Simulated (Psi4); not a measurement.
## Excited-state calculation, with input and output: CH4Si

System: CH4Si.
Method: TDA (CAM-B3LYP)/6-31G*, RKS (Psi4 1.11).

The geometry was optimised with CAM-B3LYP/6-31G*.

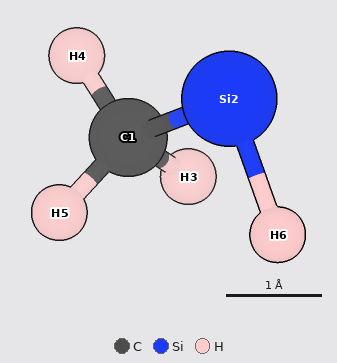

Fig. 1: The structure (ball-and-stick view, seen at a tilt; atoms are numbered from 1 in the order of the input). Bond lengths as drawn: C–H 1.09 to 1.10 Å, C–Si 1.90 Å and H–Si 1.53 Å.

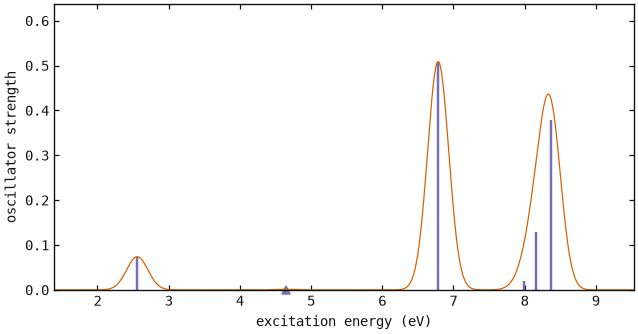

Fig. 2: Computed excitations as sticks (degenerate states added up, dark ones marked on the axis), with a Gaussian envelope of 0.35 eV full width at half maximum, scaled to the tallest. Of the 12 states the lowest lies at 2.56 eV (f = 0.037); the strongest line is at 6.79 eV, or 183 nm (f = 0.509, summed over 2 states that lie within 0.004 eV).

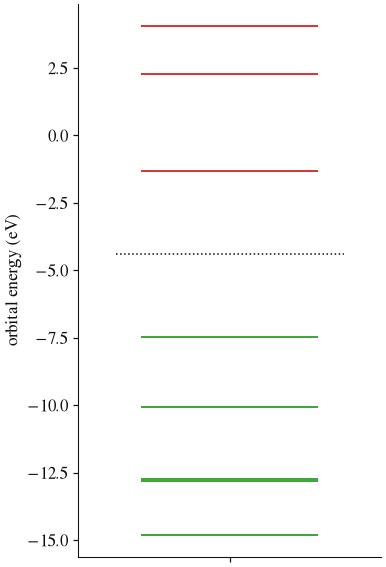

Fig. 3: Orbital energies near the frontier; the dotted line parts filled from empty levels, and levels within 0.02 eV of each other stand side by side. Highest filled −7.46 eV, lowest empty −1.33 eV, 6.13 eV apart.

These pictures come from the run below.

The input (calc.dat)
```python
memory 1600 MB

molecule {
  C
  Si 1 1.904252
  H 1 1.099073 2 109.95569
  H 1 1.09248 3 108.44033 2 124.65819
  H 1 1.098591 4 108.56816 3 -114.19198
  H 2 1.52874 1 94.34606 4 179.56632
}

set globals {
  basis 6-31G*
  save_jk true
}

from psi4.driver.procrouting.response.scf_response import tdscf_excitations
result, w = energy('cam-b3lyp', return_wfn=True)
states = tdscf_excitations(w, states=6, tda=True)
```

Launched with:
```bash
psi4 -i calc.dat -o calc.out -n 1
```

What the program printed
```
Psi4 1.11 release

  Memory set to   1.490 GiB by Python driver.

   => Loading Basis Set <=

    Name: 6-31G*
    Role: ORBITAL
    Keyword: BASIS

         ---------------------------------------------------------
                                   SCF
                              RKS Reference
                        1 Threads,   1525 MiB Core
         ---------------------------------------------------------

  ==> Geometry <==

    Molecular point group: c1
    Full point group: C1

    Geometry (in Angstrom), charge = 0, multiplicity = 1:

       Center              X                  Y                   Z               Mass
    ------------   -----------------  -----------------  -----------------  -----------------
         C           -0.031490023941    -0.019352935698    -1.229452150900    12.000000000000
         SI          -0.031490023941    -0.019352935698     0.674799849100    27.976926534650
         H           -0.031490023941     1.013728251473    -1.604558429230     1.007825032230
         H           -0.883978144256    -0.545322026382    -1.665494661175     1.007825032230
         H            0.892742096242    -0.471953723318    -1.613964439845     1.007825032230
         H            1.271826196863     0.771211392136     0.790648283470     1.007825032230

  Running in c1 symmetry.

  Rotational constants: A =      3.12160  B =      0.41014  C =      0.38827 [cm^-1]
  Rotational constants: A =  93583.24316  B =  12295.74825  C =  11640.16458 [MHz]
  Nuclear repulsion =   48.386431246721685

  Charge       = 0
  Multiplicity = 1
  Electrons    = 24
  Nalpha       = 12
  Nbeta        = 12

  ==> Algorithm <==

  SCF Algorithm Type is DF.
  DIIS enabled.
  MOM disabled.
  Fractional occupation disabled.
  Guess Type is SAD.
  Energy threshold   = 1.00e-06
  Density threshold  = 1.00e-06
  Integral threshold = 1.00e-12

  ==> Primary Basis <==

  Basis Set: 6-31G*
    Blend: 6-31G*
    Number of shells: 22
    Number of basis functions: 42
    Number of Cartesian functions: 42
    Spherical Harmonics?: false
    Max angular momentum: 2

  ==> DFT Potential <==

   => LibXC <=

    Version 7.1.2

   => Composite Functional: CAM-B3LYP <=

    CAM-B3LYP Hyb-GGA Exchange-Correlation Functional

    Deriv               =              1
    GGA                 =           TRUE
    Meta                =          FALSE

    Exchange Hybrid     =           TRUE
    MP2 Hybrid          =          FALSE

   => Exchange Functionals <=

    0.3500         Becke 88 [omega = 0.3300]
    0.4600   Short-range recipe for B88 functional - erf [omega = 0.3300]

   => Exact (HF) Exchange <=

    0.4600            HF,LR [omega = 0.3300]
    0.1900               HF

   => Correlation Functionals <=

    0.1900   Vosko, Wilk & Nusair (VWN5)
    0.8100   Lee, Yang & Parr

   => LibXC Density Thresholds  <==

    XC_HYB_GGA_XC_CAM_B3LYP:  1.00E-14

   => Molecular Quadrature <=

    Radial Scheme          =       TREUTLER
    Pruning Scheme         =           NONE
    Nuclear Scheme         =       TREUTLER

    Blocking Scheme        =         OCTREE
    BS radius alpha        =              1
    Pruning alpha          =              1
    Radial Points          =             75
    Spherical Points       =            302
    Total Points           =         130397
    Total Blocks           =           1024
    Max Points             =            256
    Max Functions          =             42
    Weights Tolerance      =       1.00E-15

   => Loading Basis Set <=

    Name: (6-31G* AUX)
    Role: JKFIT
    Keyword: DF_BASIS_SCF

  ==> Integral Setup <==

  DFHelper Memory: AOs need 0.013 GiB; user supplied 0.969 GiB.
  SCF_SUBTYPE=INCORE selected. In-core MEM_DF algorithm will be used.
  Using in-core AOs.

  ==> MemDFJK: Density-Fitted J/K Matrices <==

    J tasked:                   Yes
    K tasked:                   Yes
    wK tasked:                  Yes
    Omega:                3.300E-01
    Memory [MiB]:               992
    Algorithm:                 Core
    Schwarz Cutoff:           1E-12
    Mask sparsity (%):       0.1134
    Fitting Condition:        1E-10

   => Auxiliary Basis Set <=

  Basis Set: (6-31G* AUX)
    Blend: CC-PVDZ-JKFIT
    Number of shells: 96
    Number of basis functions: 311
    Number of Cartesian functions: 311
    Spherical Harmonics?: false
    Max angular momentum: 3

  Cached 100.0% of DFT collocation blocks in 0.148 [GiB].

  Minimum eigenvalue in the overlap matrix is 9.4718252019E-03.
  Reciprocal condition number of the overlap matrix is 1.5783308528E-03.
    Using symmetric orthogonalization.

  ==> Pre-Iterations <==

  SCF Guess: Superposition of Atomic Densities via on-the-fly atomic UHF (no occupation information).

   -------------------------
    Irrep   Nso     Nmo
   -------------------------
     A         42      42
   -------------------------
    Total      42      42
   -------------------------

  ==> Iterations <==

                           Total Energy        Delta E     RMS |[F,P]|

   @DF-RKS iter SAD:  -329.25571264006601   -3.29256e+02   0.00000e+00
   @DF-RKS iter   1:  -329.76472817908081   -5.09016e-01   1.18946e-02 DIIS/ADIIS
   @DF-RKS iter   2:  -329.78270093334856   -1.79728e-02   1.07171e-02 DIIS/ADIIS
   @DF-RKS iter   3:  -329.89287348557434   -1.10173e-01   5.35466e-04 DIIS/ADIIS
   @DF-RKS iter   4:  -329.89323728883994   -3.63803e-04   1.19014e-04 DIIS/ADIIS
   @DF-RKS iter   5:  -329.89325931591515   -2.20271e-05   2.44666e-05 DIIS
   @DF-RKS iter   6:  -329.89326042168545   -1.10577e-06   3.98498e-06 DIIS
   @DF-RKS iter   7:  -329.89326046544574   -4.37603e-08   7.76390e-07 DIIS
  Energy and wave function converged.

  ==> Post-Iterations <==

   Electrons on quadrature grid:
      Ntotal   =   24.0000212744 ; deviation = 2.127e-05

    Orbital Energies [Eh]
    ---------------------

    Doubly Occupied:

       1A    -66.211610     2A    -10.242092     3A     -5.359501
       4A     -3.724236     5A     -3.715907     6A     -3.712563
       7A     -0.776704     8A     -0.545136     9A     -0.471527
      10A     -0.467835    11A     -0.369711    12A     -0.274178

    Virtual:

      13A     -0.048943    14A      0.083967    15A      0.149355
      16A      0.193523    17A      0.196877    18A      0.204544
      19A      0.279534    20A      0.320079    21A      0.322606
      22A      0.376975    23A      0.556244    24A      0.556543
      25A      0.641516    26A      0.662413    27A      0.763962
      28A      0.808518    29A      0.828013    30A      0.876130
      31A      0.949786    32A      0.968023    33A      1.045432
      34A      1.154732    35A      1.235846    36A      1.792454
      37A      1.797849    38A      2.218517    39A      2.322246
      40A      2.324302    41A      3.015983    42A      4.235008

    Final Occupation by Irrep:
              A
    DOCC [    12 ]
    NA   [    12 ]
    NB   [    12 ]

  @DF-RKS Final Energy:  -329.89326046544574

   => Energetics <=

    Nuclear Repulsion Energy =             48.3864312467216848
    One-Electron Energy =                -550.5404335672426441
    Two-Electron Energy =                 193.0049447190057208
    DFT Exchange-Correlation Energy =     -20.7442028639305143
    Empirical Dispersion Energy =           0.0000000000000000
    VV10 Nonlocal Energy =                  0.0000000000000000
    Total Energy =                       -329.8932604654457350

Computation Completed

Properties will be evaluated at   0.000000,   0.000000,   0.000000 [a0]

Properties computed using the SCF density matrix

 Multipole Moments:

 ------------------------------------------------------------------------------------
     Multipole            Electronic (a.u.)      Nuclear  (a.u.)        Total (a.u.)
 ------------------------------------------------------------------------------------

 L = 1.  Multiply by 2.5417464519 to convert [e a0] to [Debye]
 Dipole X            :         -1.0346947            1.1703067            0.1356120
 Dipole Y            :         -0.6366076            0.7192396            0.0826320
 Dipole Z            :          3.3557011           -3.8226972           -0.4669962
 Magnitude           :                                                    0.4932586

 ------------------------------------------------------------------------------------

	total time  =          3 seconds =       0.05 minutes

******************************************************************************************
**********                               WARNING                                **********
**********       The names of excited state variables changed between 1.5       **********
**********     and 1.6. For a quick solution, remove the symmetry specifier     **********
**********   from the variable name. For full details, see 'Notes on Psivars'   **********
**********                        in the documentation.                         **********
******************************************************************************************

         ---------------------------------------------------------
                         TDSCF excitation energies
         ---------------------------------------------------------

  ==> Options <==

     Residual threshold  : 1.0000e-04
     Initial guess       : denominators
     Reference           : RHF
     Solver type         : TDA (Davidson)

  ==> Requested Excitations <==

      6 singlet states with A symmetry

  ==> Seeking the lowest 6 singlet states with A symmetry

                         Generalized Davidson Solver

  ==> Options <==

    Max number of iterations        = 60
    Eigenvector tolerance           = 1.0000e-04
    Max number of expansion vectors = 1200

  => Iterations <=
                           Max[D[value]]     Max[|R|]   # vectors
  DavidsonSolver iter   1:   3.10788e-01  6.04473e-02     24
  DavidsonSolver iter   2:   4.55184e-03  1.25313e-02     30
  DavidsonSolver iter   3:   1.49690e-04  1.61010e-03     36
  DavidsonSolver iter   4:   2.60267e-06  2.84118e-04     42
  DavidsonSolver iter   5:   4.50184e-08  4.22292e-05     46      Converged

******************************************************************************************
**********                               WARNING                                **********
**********  Length-gauge rotatory strengths are **NOT** gauge-origin invariant  **********
******************************************************************************************

                                    Excitation Energy         Total Energy        Oscillator Strength             Rotatory Strength
     #   Sym: GS->ES (Trans)        au              eV              au          au (length)    au (velocity)    au (length)    au (velocity)
    ---- -------------------- --------------- --------------- --------------- --------------- --------------- --------------- ---------------
     1        A->A (1 A)       0.09403         2.55865        -329.79923       0.0370          0.0023         -0.0007          0.0002
     2        A->A (1 A)       0.17075         4.64626        -329.72251       0.0007          0.0014          0.0010          0.0003
     3        A->A (1 A)       0.24938         6.78589        -329.64388       0.2545          0.1476         -0.0012         -0.0014
     4        A->A (1 A)       0.29357         7.98846        -329.59969       0.0101          0.0018          0.0005          0.0002
     5        A->A (1 A)       0.29985         8.15924        -329.59341       0.0649          0.0172         -0.0013         -0.0008
     6        A->A (1 A)       0.30742         8.36526        -329.58584       0.1891          0.0990          0.0029          0.0034

Contributing excitations
Only contributions with abs(coeff) > 1.00e-01 will be printed:

Excited State    1 (1 A):   0.09403 au   484.57 nm f = 0.0370
  Sums of squares: Xssq =  1.000000e+00
     12a  ->  13a    -0.992110 (98.428%)

Excited State    2 (1 A):   0.17075 au   266.85 nm f = 0.0007
  Sums of squares: Xssq =  1.000000e+00
     11a  ->  13a     0.996800 (99.361%)

Excited State    3 (1 A):   0.24938 au   182.71 nm f = 0.2545
  Sums of squares: Xssq =  1.000000e+00
     12a  ->  14a    -0.968793 (93.856%)
     12a  ->  15a    -0.149435 ( 2.233%)

Excited State    4 (1 A):   0.29357 au   155.20 nm f = 0.0101
  Sums of squares: Xssq =  1.000000e+00
      9a  ->  13a     0.992180 (98.442%)

Excited State    5 (1 A):   0.29985 au   151.96 nm f = 0.0649
  Sums of squares: Xssq =  1.000000e+00
     10a  ->  13a     0.918325 (84.332%)
     11a  ->  14a    -0.257652 ( 6.638%)
     12a  ->  15a     0.269511 ( 7.264%)

Excited State    6 (1 A):   0.30742 au   148.21 nm f = 0.1891
  Sums of squares: Xssq =  1.000000e+00
     10a  ->  13a    -0.305721 ( 9.347%)
     11a  ->  14a    -0.188572 ( 3.556%)
     11a  ->  15a     0.164702 ( 2.713%)
     12a  ->  14a    -0.153894 ( 2.368%)
     12a  ->  15a     0.879454 (77.344%)
     12a  ->  16a    -0.160478 ( 2.575%)

******************************************************************************************
**********                               WARNING                                **********
**********       The names of excited state variables changed between 1.5       **********
**********     and 1.6. For a quick solution, remove the symmetry specifier     **********
**********   from the variable name. For full details, see 'Notes on Psivars'   **********
**********                        in the documentation.                         **********
******************************************************************************************

    Psi4 run time: 0:00:08.40
```

Summary

| quantity | value |
| --- | --- |
| outcome | converged |
| total energy | −329.893260 hartree |
| basis functions | 42 |
| HOMO | −7.46 eV |
| LUMO | −1.33 eV |
| dipole moment | 1.25 D |
| lowest excitation | 2.56 eV |
| hardware | 1 thread of Intel Xeon @ 2.90GHz (Ice Lake), 64 GiB of memory available, shared host |
| wall time | 9.6 s |
| peak memory | 0.37 GiB |
